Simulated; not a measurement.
BH$_{4}$Cl: several calculations on one system

### Relaxation

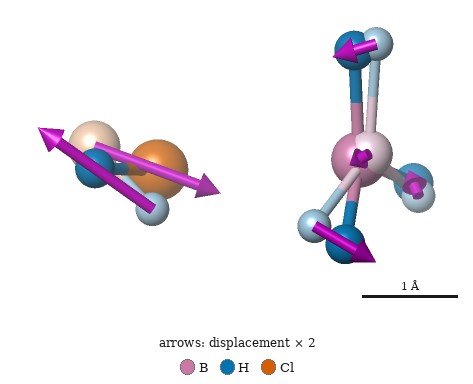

This is a relaxation of BH₄Cl. The starting structure is drawn faded, the final one solid; purple arrows show the displacements, 2 times their true length. The two geometries are superimposed by the best rigid fit.

Style: ball-and-stick. Shown from a free direction.

The run was meant to prepare an end point of a later path (reaction) calculation, from a guessed geometry; whether the relaxed structure still is that end point isn't judged here.

These are results of RKS PBE0/def2-SVP, not measurements.

Input file:
```yaml
crystal:
  periodic: [false, false, false]
  atoms:
    - { symbol: B, position_ang: [-0.000433, 0.252567, -0.021523] }
    - { symbol: H, position_ang: [-0.000713, 0.39727, 1.170462] }
    - { symbol: H, position_ang: [1.056009, 0.262406, -0.597783] }
    - { symbol: H, position_ang: [-1.05916, 0.163292, -0.586029] }
    - { symbol: Cl, position_ang: [0.086605, -2.598797, 1.071601] }
    - { symbol: H, position_ang: [0.046592, -1.400437, 1.652972] }
basis:
  gaussian: { orbitals: def2-SVP }
hamiltonian:
  xc: pbe0
relax:
  f_tol: 0.03
  max_steps: 50
output:
  orbitals: {}
```

Command:
```bash
dft run input.yaml --threads 1 --pin off --max-ram 2048MiB --backend cpu --events-out ev --progress --plain --runs-dir out
```

### What happened in the run?

The energy falls by 19.2 kJ/mol in 21 accepted moves (24 points after the start). The largest force component goes from 1.1 to 0.014 eV/Å. The line search rejected the trial steps at points 7, 18, 20 of the run, counted from 0. The forces were under the threshold at step 8 (counted from 0), but the run went on from there. H6 moves most after the best rigid fit: 0.75 Å. By element the largest moves are H 0.75 Å, Cl 0.71 Å, B 0.14 Å. Some distances before and after: B1–Cl5 3.055 → 2.307 Å, Cl5–H6 1.333 → 1.290 Å, B1–H2 1.201 → 1.210 Å. Among the angles between lasting bonds that change: H3–B1–H4 123.3° → 118.8°. Cost: 29 s on 1 thread of Arm Neoverse V1, on a shared host, peak memory 0.1 GiB.

### Relaxation

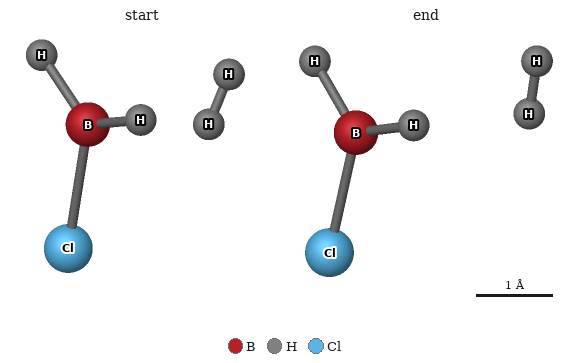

The structure of BH4Cl before (left) and after (right) a relaxation, at one scale.

A ball-and-stick model, seen from a free direction.

The run was meant to prepare an end point of a later path (reaction) calculation, from a guessed geometry; whether the relaxed structure still is that end point isn't judged here.

Method: RKS PBE0/def2-SVP. (no spin polarisation; force threshold 0.03 eV/Å; at most 50 steps)

Question: Describe what moved and what it gained.

Answer: An H atom moves most after the best rigid fit: 0.62 Å. By element the largest moves are H 0.62 Å, Cl 0.39 Å, B 0.27 Å. Near-neighbour distances that change, for instance: B–Cl 1.817 → 1.740 Å, H–H 0.720 → 0.761 Å. After 7 geometry steps the energy has fallen by 3.65 kcal/mol. Largest force component: 1.8 eV/Å at the start, 0.017 eV/Å at the end. Cost: 9.5 s on 1 thread of Arm Neoverse V1 (shared host), peak memory 0.1 GiB.

### Path

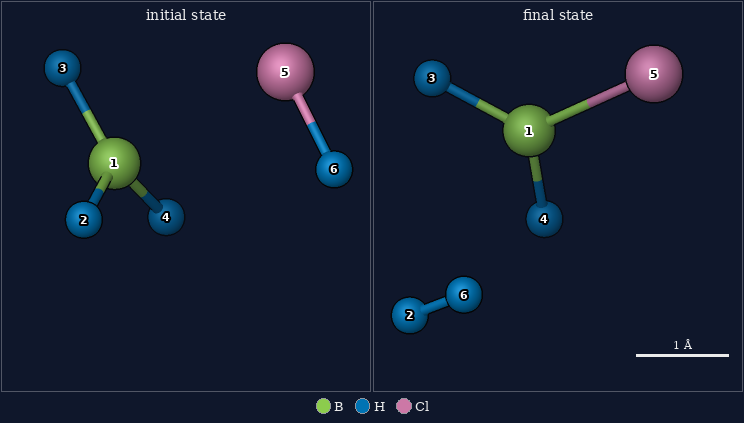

The two relaxed end points of a path for BH₄Cl, made up at the start of BH3 and HCl. A ball-and-stick model, seen at a tilt.

Method: RKS PBE0/def2-SVP.

Settings: 5 movable images; climbing image; force threshold 0.05 eV/Å; iteration limit 60.

Start:
```xyz
6

B     0.0325    0.1431    0.0234
H     0.1652    0.7414    1.0670
H     0.9577    0.1266   -0.7548
H    -1.0829   -0.0677   -0.3940
Cl    0.4339   -1.9641    0.8735
H    -0.3776   -1.9030    1.8745
```

End:
```xyz
6

B     0.0959   -0.5932   -0.5343
H    -0.2281    0.3928    2.3335
H     1.0478    0.1429   -0.5315
H    -1.0391   -0.2110   -0.6509
Cl    0.3771   -2.3035   -0.3799
H    -0.1247   -0.3518    2.4528
```

Q: What barrier does the band find between them, and by what path?

A: Forward barrier 0.23 eV, backward barrier 0.89 eV, with image 2 at the top; the reaction energy is −0.66 eV. Breaking: B1–H2 (1.21 → 1.26 at the top → 3.05 Å), Cl5–H6 (1.29 → 1.42 at the top → 3.48 Å). Forming: B1–Cl5 (2.31 → 2.17 at the top → 1.74 Å), H2–H6 (2.82 → 1.24 at the top → 0.76 Å). The band is converged. At the top, the vibrational analysis gives one imaginary mode (488i cm⁻¹), as a transition state must have.

Energies of the converged images:

```tsv
image	path (Å)	E (eV)
0	0.00	0.000
1	0.83	0.064
2	1.65	0.229
3	2.25	-0.321
4	2.84	-0.557
5	3.44	-0.643
6	4.03	-0.661
```

The geometry at the top of the path:

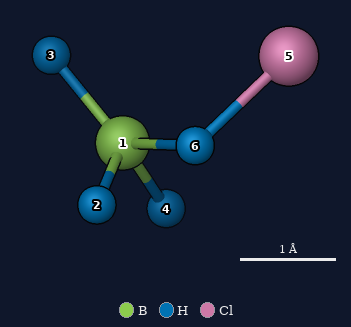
